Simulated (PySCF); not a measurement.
**BH₁₀N₃Si₂: density, localisation and related maps**

```xyz
16

N     2.9102    0.5185    0.2560
B     1.6725   -0.1407    0.1573
N     1.6673   -1.4518   -0.3482
Si    0.0144    0.7381    0.7209
N    -1.3472   -0.0549   -0.0435
Si   -3.0303    0.0811    0.3043
H     3.0123    1.4569    0.5951
H     3.7884    0.1001   -0.0030
H     2.4951   -1.9533   -0.6251
H     0.8332   -2.0067   -0.4142
H    -0.3243    0.6702    2.1585
H    -0.0825    2.1949    0.4347
H    -1.1426   -0.4213   -0.9595
H    -3.6725   -1.0406   -0.3918
H    -3.6169    1.3426   -0.1688
H    -3.1848   -0.0242    1.7522
```

Geometry: GFN2-xTB.

All numbers below come from PBE0/pcSseg-1, SCF density, gas phase, non-relativistic (PySCF).

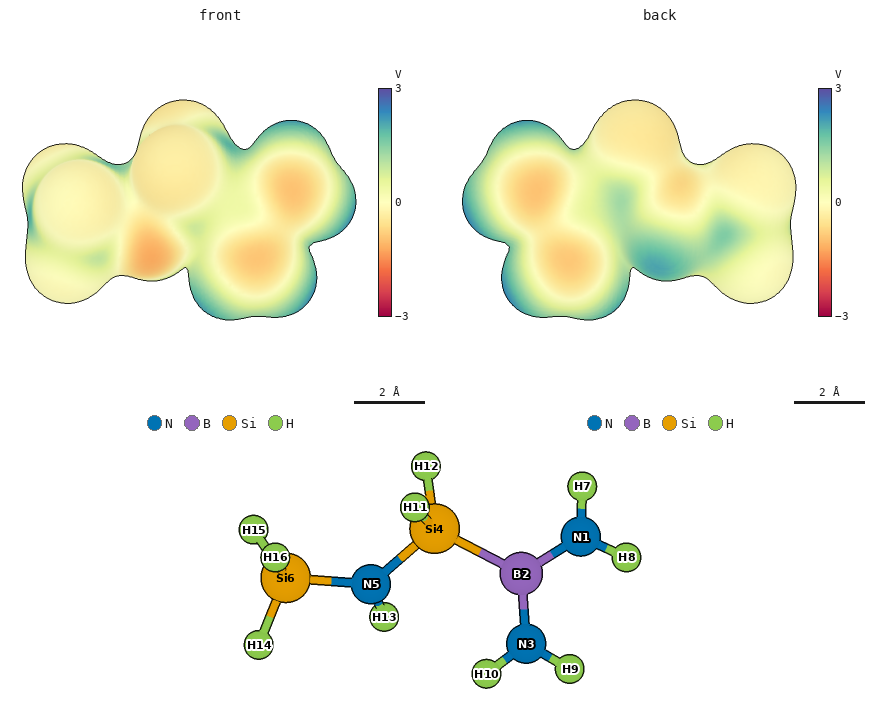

Figure 1. The electrostatic potential painted on the density surface at 0.004 e/bohr³, seen from the front and from behind; red is negative and blue positive. The bare structure is drawn below in the same view.

Q: Describe the electrostatic potential map.

A: The most negative region (about −1.1 V) lies over N5, the most positive (about +2.3 V) over H8 and H9. N5 is a likely acceptor of a hydrogen bond.

Q: How polar is the molecule by this calculation?

A: Its dipole moment is 3.24 D.

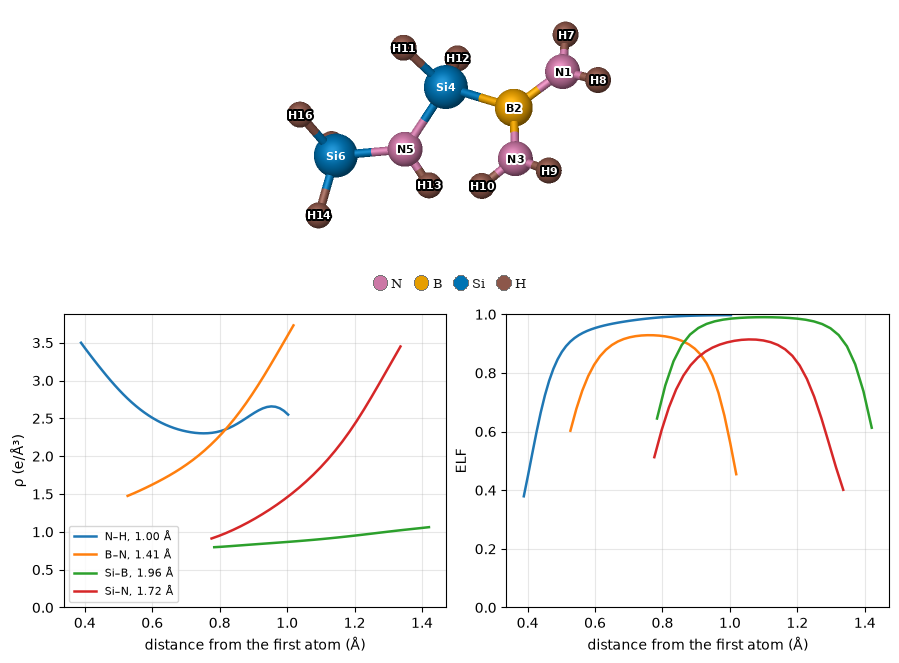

Figure 2. Total electron density and electron localisation function along straight lines between neighbouring atoms. The curves leave out the atomic cores. The structure is drawn too.

Q: What can be read from the curves?

A: N–H (1.00 Å): ρ at the midpoint is about 2.9 e/Å³; the ELF climbs to about 1 towards the hydrogen, as it does in any bond to H: an ordinary covalent bond to hydrogen.
B–N (1.41 Å): ρ is about 1.9 e/Å³ halfway; the ELF peaks at about 0.95 between the atoms; a polar covalent bond.
Si–B (1.96 Å): the density is about 0.86 e/Å³ at the midpoint; the ELF peaks at about 1 between the atoms, as expected for a covalent bond.
Si–N (1.72 Å): ρ at the midpoint is about 1.1 e/Å³; the ELF peaks at about 0.90 between the atoms, as expected for a polar covalent bond.

Cost: the PBE0/pcSseg-1 NMR shielding run behind this (16 atoms in its input) needed 28 s (wall time) on one thread of Arm Neoverse V1, with a peak memory of 0.74 GiB. The host was shared with other jobs.
